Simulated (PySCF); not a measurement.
## Geometry relaxation, with input and output: CH2BBr

The run: geometry relaxation of CH2BBr. Method and program: RKS PBE-D4/def2-SVP, density fitting (PySCF 2.14.0).

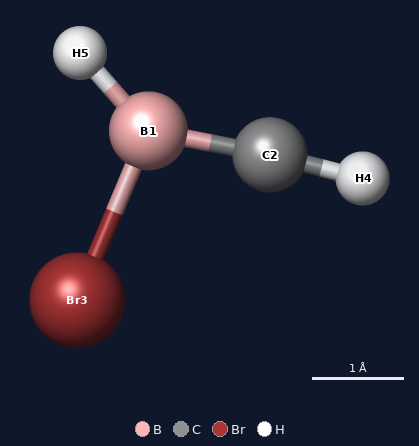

Figure 1. The starting structure (ball-and-stick view, seen on its broad side; atoms are numbered from 1 in the order of the input). Bond lengths as drawn: B–Br 2.04 Å, B–C 1.37 Å, B–H 1.15 Å and C–H 1.06 Å.

### Key numbers

```csv
quantity,value
outcome,converged
total energy,−71767.0382 eV
largest force (length of the vector) at the end,0.028 eV/Å
hardware,"2 threads of AMD EPYC, 31 GiB of memory available, shared host"
wall time,17 s (CPU time 32 s)
peak memory,0.7 GiB
```

### Input
```python
import json, numpy as np
from pyscf import gto, scf, dft, mp, cc
EV, BOHR = 27.211386245988, 0.529177210903
mol = gto.M(atom="""
B 0.409394 0.238557 0.361362
C -0.722520 0.273909 -0.417453
Br 0.991002 -1.705275 0.149586
H -1.586949 0.244281 -1.030222
H 1.074473 0.893122 1.033458
""", basis="def2-svp", charge=0, spin=0, max_memory=4335, verbose=0)
def mean_field(mol, dm=None):
    mf = dft.RKS(mol, xc="pbe").density_fit()
    mf.conv_tol = 1e-9; mf.grids.level = 4
    mf.kernel(dm0=dm)
    if not mf.converged: mf = mf.newton().run(mf.mo_coeff, mf.mo_occ)
    assert mf.converged
    return mf
def d4(mol):
    from pyscf.dispersion.dftd4 import DFTD4Dispersion
    real = gto.M(atom=[(mol.atom_pure_symbol(i), mol.atom_coord(i)) for i in range(5)], unit='B', charge=mol.charge, spin=None, basis='def2-svp', verbose=0)
    r = DFTD4Dispersion(real, xc="pbe", atm=True).get_dispersion(grad=True); return r["energy"], r["gradient"]
def energy_and_gradient(mol, dm=None):
    mf = mean_field(mol, dm); e, g = d4(mol)
    return mf, (mf.e_tot + e) * EV, (mf.nuc_grad_method().kernel()[:5] + g) * EV / BOHR
out = {}
# rational-function steps on a BFGS-updated Hessian; the first Hessian (eV/A^2) comes from GFN2-xTB
H = np.load("h0.npy"); x = mol.atom_coords(unit="A").ravel(); dm = old = None; trust = 0.2; steps = []
for it in range(90):
    mol.set_geom_(x.reshape(-1, 3), unit="A"); mf, e, g = energy_and_gradient(mol, dm); g = g.ravel(); dm = mf.make_rdm1()
    print(f"relax step {it + 1}: E = {e:.6f} eV, largest force component {abs(g).max():.4f} eV/A", flush=True); steps.append([e, x.reshape(-1, 3).tolist(), (-g).reshape(-1, 3).tolist()])
    if abs(g).max() < 0.03: out['converged'] = True; break
    if old is not None:
        s, z = x - old[0], g - old[1]
        if s @ z > 1e-8: H = H + np.outer(z, z) / (s @ z) - np.outer(H @ s, H @ s) / (s @ H @ s)
        trust = max(0.03, trust / 2) if e > old[2] + 1e-4 else min(0.35, trust * 1.3)
    w, V = np.linalg.eigh(H); w = np.maximum(abs(w), 0.08); f = V.T @ g; M = np.diag(np.append(w, 0.0)); M[-1, :-1] = M[:-1, -1] = f
    dx = V @ (-f / (w - np.linalg.eigvalsh(M)[0])); big = np.linalg.norm(dx.reshape(-1, 3), axis=1).max(); dx *= min(1, trust / big)
    old = (x, g, e); x = x + dx
out.update(energy=e, forces=steps[-1][2], positions=steps[-1][1], steps=steps)
out['s2'] = mf.spin_square()[0]; out['nelec'] = mol.nelec
print(f"Total energy {out['energy']:.6f} eV, <S^2> {out['s2']:.4f}")
json.dump(out, open("out.json", "w"), default=float)
```

Launched with:
```bash
OMP_NUM_THREADS=2 python run.py
```

### The program's output
```
relax step 1: E = -71766.522638 eV, largest force component 1.0792 eV/A
relax step 2: E = -71766.771728 eV, largest force component 0.3650 eV/A
relax step 3: E = -71766.946432 eV, largest force component 1.2844 eV/A
relax step 4: E = -71766.965318 eV, largest force component 0.6763 eV/A
relax step 5: E = -71766.991234 eV, largest force component 0.8420 eV/A
relax step 6: E = -71766.996931 eV, largest force component 0.3238 eV/A
relax step 7: E = -71767.027830 eV, largest force component 0.2062 eV/A
relax step 8: E = -71767.033418 eV, largest force component 0.1709 eV/A
relax step 9: E = -71767.036599 eV, largest force component 0.1064 eV/A
relax step 10: E = -71767.038204 eV, largest force component 0.0274 eV/A
```

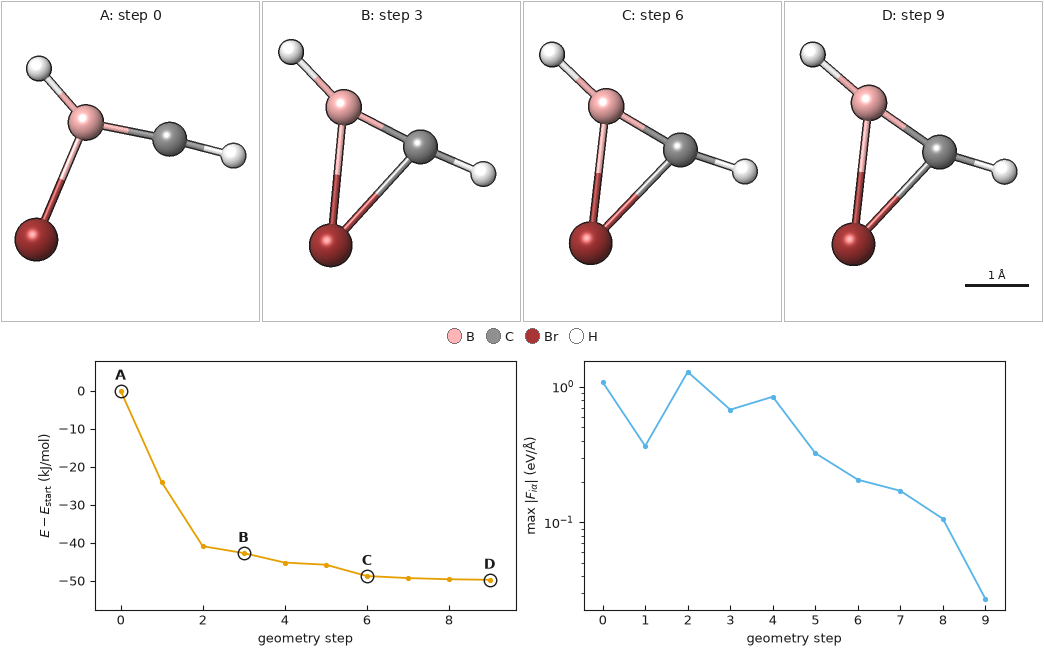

Figure 2. Frames of the relaxation (ball-and-stick view, seen at a tilt) above the curves, on which the letters mark them (the first geometry is step 0 here and step 1 in the log).

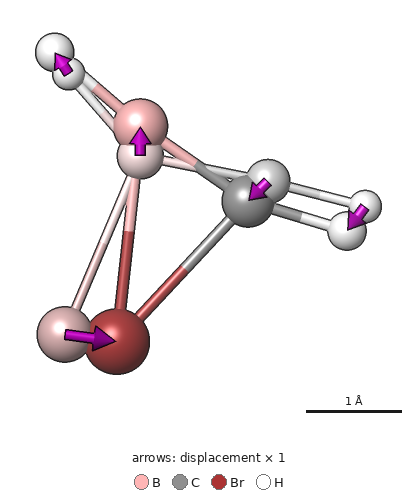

Figure 3. Start (faint) and end (solid) with the displacements as pink arrows, at true length (ball-and-stick view, seen at a tilt). The two geometries are laid on each other by the best rigid fit. The atom that moves furthest after the best rigid fit is Br3 (0.55 Å). By element the largest moves are Br 0.55 Å, H 0.32 Å, B 0.31 Å, C 0.29 Å. Among the contacts that change: C2–Br3 2.679 → 2.025 Å, B1–Br3 2.040 → 2.282 Å, B1–H5 1.150 → 1.194 Å, C2–H4 1.060 → 1.091 Å. New bonds form: C2–Br3 (2.68 → 2.02 Å). Among the angles that change: C2–B1–Br3 101.6° → 61.4°, C2–B1–H5 142.4° → 174.1°, B1–C2–H4 176.8° → 162.1°. Over 9 geometry steps the energy falls by 49.7 kJ/mol. Largest force component: 1.1 eV/Å at the start, 0.027 eV/Å at the end. (Atoms are counted from 1 in the order of the input.)

```
Total energy -71767.038204 eV, <S^2> 0.0000
```

### Trajectory as extended XYZ (Å, eV, eV/Å), 10 frames, from step=1 to step=10
```
5
Properties=species:S:1:pos:R:3:forces:R:3 step=1 energy=-71766.52264
B     0.4094    0.2386    0.3614    0.4916  -1.0792   0.0000
C    -0.7225    0.2739   -0.4175    0.3333  -0.2092   0.1662
Br    0.9910   -1.7053    0.1496   -0.5643   0.4601  -0.2480
H    -1.5869    0.2443   -1.0302   -0.9961  -0.1989  -0.7584
H     1.0745    0.8931    1.0335    0.7355   1.0271   0.8397
5
Properties=species:S:1:pos:R:3:forces:R:3 step=2 energy=-71766.77173
B     0.4519    0.2821    0.4048   -0.1337   0.0929  -0.0641
C    -0.6774    0.2154   -0.4046    0.2404  -0.1425   0.1224
Br    0.8250   -1.6621    0.0468   -0.3650  -0.0096  -0.2575
H    -1.5545    0.1382   -1.0413   -0.0802  -0.2771  -0.1441
H     1.1205    0.9709    1.0903    0.3386   0.3361   0.3434
5
Properties=species:S:1:pos:R:3:forces:R:3 step=3 energy=-71766.94643
B     0.4839    0.3908    0.4616   -1.2844   0.1802  -0.8392
C    -0.6255    0.1493   -0.3895    0.6735  -0.1254   0.4301
Br    0.6083   -1.6166   -0.0896   -0.0619  -0.0841  -0.0697
H    -1.4999   -0.0211   -1.0540    0.5739   0.1335   0.4431
H     1.1987    1.0419    1.1676    0.0989  -0.1045   0.0358
5
Properties=species:S:1:pos:R:3:forces:R:3 step=4 energy=-71766.96532
B     0.5235    0.3743    0.4841    0.1004   0.3572   0.1836
C    -0.5852    0.2168   -0.3399   -0.0381  -0.6763  -0.2415
Br    0.3542   -1.7039   -0.2946    0.0222   0.5600   0.1933
H    -1.4786    0.1634   -0.9804    0.2867   0.2646   0.2842
H     1.3512    0.8930    1.2266   -0.3711  -0.5053  -0.4196
5
Properties=species:S:1:pos:R:3:forces:R:3 step=5 energy=-71766.99123
B     0.4999    0.4153    0.4804   -0.1586   0.5794   0.0734
C    -0.5687    0.1101   -0.3624    0.2845   0.5131   0.3617
Br    0.3724   -1.6391   -0.2616    0.3816  -0.8420  -0.0015
H    -1.4600    0.1246   -0.9796   -0.1912   0.1194  -0.0955
H     1.3216    0.9327    1.2183   -0.3164  -0.3700  -0.3384
5
Properties=species:S:1:pos:R:3:forces:R:3 step=6 energy=-71766.99693
B     0.4871    0.3782    0.4595    0.0955   0.2033   0.1319
C    -0.5920    0.1373   -0.3701    0.0613   0.0685   0.0643
Br    0.4786   -1.6760   -0.2007   -0.2481   0.1088  -0.1385
H    -1.4948    0.2102   -0.9768    0.0306  -0.3238  -0.0818
H     1.2869    0.8942    1.1820    0.0610  -0.0567   0.0242
5
Properties=species:S:1:pos:R:3:forces:R:3 step=7 energy=-71767.02783
B     0.5019    0.4036    0.4777    0.0547   0.2062   0.1042
C    -0.5790    0.1598   -0.3542   -0.0315  -0.1437  -0.0680
Br    0.3876   -1.6760   -0.2649   -0.0417   0.1111   0.0061
H    -1.4797    0.1861   -0.9743    0.1287  -0.0061   0.0879
H     1.3364    0.8712    1.2092   -0.1100  -0.1674  -0.1303
5
Properties=species:S:1:pos:R:3:forces:R:3 step=8 energy=-71767.03342
B     0.5011    0.4203    0.4817   -0.0402   0.1709   0.0263
C    -0.5715    0.1456   -0.3541    0.0100   0.0072   0.0094
Br    0.3655   -1.6697   -0.2797    0.0336  -0.0808  -0.0025
H    -1.4732    0.1874   -0.9697    0.0828   0.0182   0.0635
H     1.3464    0.8619    1.2122   -0.0860  -0.1153  -0.0967
5
Properties=species:S:1:pos:R:3:forces:R:3 step=9 energy=-71767.03660
B     0.5013    0.4334    0.4853   -0.0147   0.1010   0.0244
C    -0.5648    0.1408   -0.3510   -0.0277   0.0506  -0.0046
Br    0.3432   -1.6729   -0.3020    0.0356  -0.1064  -0.0095
H    -1.4690    0.2086   -0.9595    0.0597   0.0091   0.0450
H     1.3604    0.8393    1.2149   -0.0527  -0.0541  -0.0551
5
Properties=species:S:1:pos:R:3:forces:R:3 step=10 energy=-71767.03820
B     0.5037    0.4437    0.4898   -0.0120   0.0146  -0.0048
C    -0.5585    0.1423   -0.3466   -0.0224   0.0072  -0.0120
Br    0.3229   -1.6805   -0.3249    0.0050  -0.0274  -0.0056
H    -1.4648    0.2325   -0.9468    0.0200   0.0023   0.0141
H     1.3739    0.8181    1.2159    0.0098   0.0035   0.0084
```
